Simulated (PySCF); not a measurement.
**C7H12: density, localisation and related maps**

Input file:

```
{"job": {"kind": "nmr", "xc": "PBE0", "basis": "pcSseg-1"}, "charge": 0, "multiplicity": 1}
C      3.054075    -0.452275     0.871109
C      2.289967     0.445859     0.593090
C      1.358867     1.516744     0.258731
C      0.220606     1.081532    -0.670669
C     -0.639565    -0.073986    -0.157577
C     -1.687770    -0.449507    -1.198951
C     -1.289264     0.234608     1.186744
H      3.735446    -1.244955     1.117686
H      0.948418     1.932533     1.194527
H      1.919405     2.340884    -0.213760
H      0.650416     0.798545    -1.645984
H     -0.422742     1.959935    -0.856815
H      0.029413    -0.942570    -0.017586
H     -2.383819     0.387518    -1.377426
H     -1.223312    -0.707289    -2.163663
H     -2.285960    -1.314039    -0.872086
H     -1.930658     1.130085     1.120576
H     -0.543625     0.408370     1.977190
H     -1.922771    -0.602838     1.517410
```

Run with:

```sh
OMP_NUM_THREADS=1 python probes_run.py task.json out
```

Geometry: PBE0-D3(BJ)/def2-SVP.

Theory: PySCF 2.14.0, PBE0/pcSseg-1, SCF density, gas phase, non-relativistic.

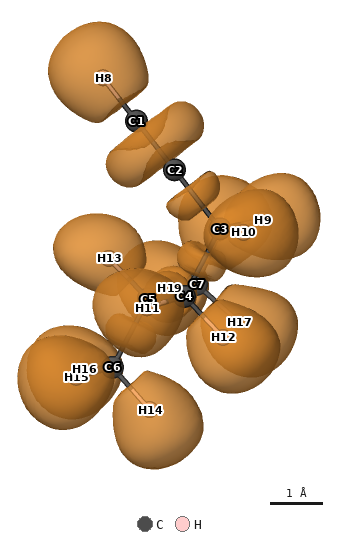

Figure 1. Isosurface of the electron localisation function at 0.75 (orange), seen at an oblique angle. Only the valence region is drawn (cores and ρ < 0.01 e/Å³ removed).

> Describe the localisation domains.

The surface consists of six regions between bonded C–C atoms (shared pairs) and twelve regions around hydrogen nuclei.


C–C (1.21 Å): the ELF peaks at about 0.85 between the atoms; a multiple bond. C–H (1.07 Å): the ELF climbs to about 1 towards the hydrogen, as it does in any bond to H (a covalent bond by its length).

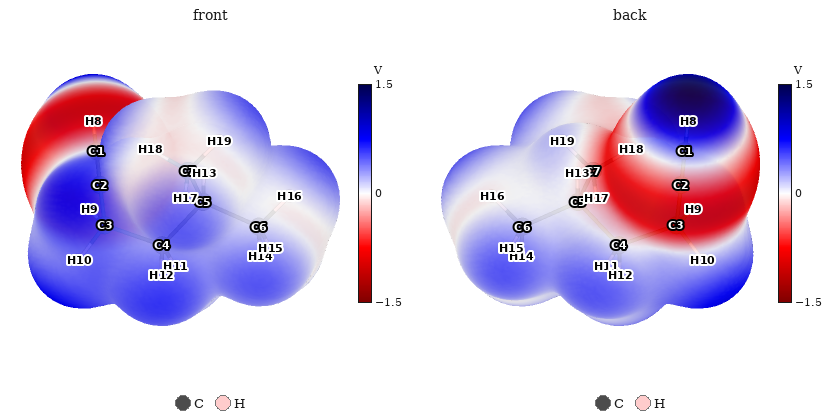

Figure 2. The electrostatic potential painted on the density surface at 0.002 e/bohr³, seen from the front and from behind; the colour scale runs from red (negative) to blue (positive).

> Describe the electrostatic potential map.

The most negative region (about −0.9 V) lies over C1 and C2, the most positive (about +1.4 V) over H8.

> What dipole moment does the calculation give?

Its dipole moment is 0.61 D.

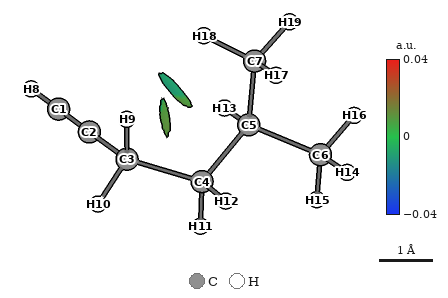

Figure 3. Non-covalent interaction (NCI) plot: the surface where the reduced density gradient is 0.5, for densities under 0.05 a.u., coloured by sign(λ₂)ρ; seen across its widest extent.

> Which non-covalent interactions does the plot reveal?

Near H18, H9 and C3: mostly steric crowding (olive to red); near H13, C2 and C5: mostly steric crowding (olive to red).

Cost: the PBE0/pcSseg-1 NMR shielding run behind this (19 atoms in its input) needed 21 s of wall time on one thread of Intel Xeon 6975P-C, with a peak memory of 1 GiB. The host was shared with other jobs, which can slow a run.
